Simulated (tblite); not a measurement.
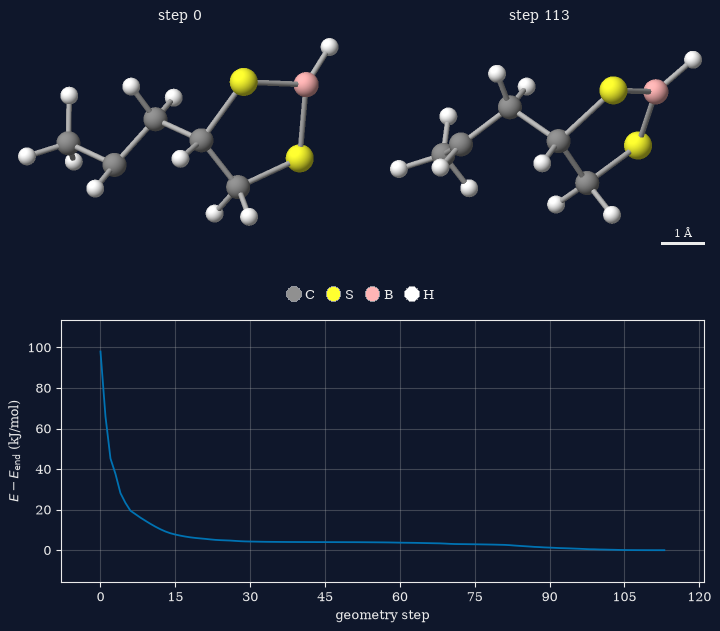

First and last geometry of a relaxation of C$_{5}$H$_{10}$BS$_{2}$ (multiplicity 2), with the history of the run. The picture is a ball-and-stick view, seen from a free direction.

Method: tblite 0.8.0, GFN2-xTB geometry optimisation, gas phase. 

> What do the curves and the structures tell?

It converged. Over 113 geometry steps the energy falls by 98.0 kJ/mol. The atom that moves furthest after the best rigid fit is an H atom (1.14 Å). Largest moves by element: H 1.14 Å, S 0.83 Å, C 0.70 Å, B 0.33 Å. Some distances before and after: B–S 1.884 → 1.774 Å, C–S 1.775 → 1.851 Å, C–S 1.783 → 1.840 Å, C–C 1.520 → 1.477 Å. Among the angles between lasting bonds that change: S–B–S 102.5° → 115.7°, C–C–C 112.8° → 122.2°, C–C–H 110.3° → 119.4°. The run took 0.53 s on 1 thread of AMD EPYC 9R45 96-Core Processor (shared host).

```tsv
step	E − E(0), kJ/mol
0	0.00
1	-32.05
2	-52.76
3	-60.36
4	-69.84
5	-74.64
6	-78.51
7	-80.20
8	-81.92
9	-83.46
10	-84.97
15	-90.27
21	-92.40
26	-93.23
32	-93.80
37	-93.93
43	-93.99
48	-94.01
53	-94.06
59	-94.22
64	-94.41
70	-94.85
75	-95.06
80	-95.31
86	-96.18
91	-96.82
97	-97.40
102	-97.74
108	-97.95
113	-97.98
```
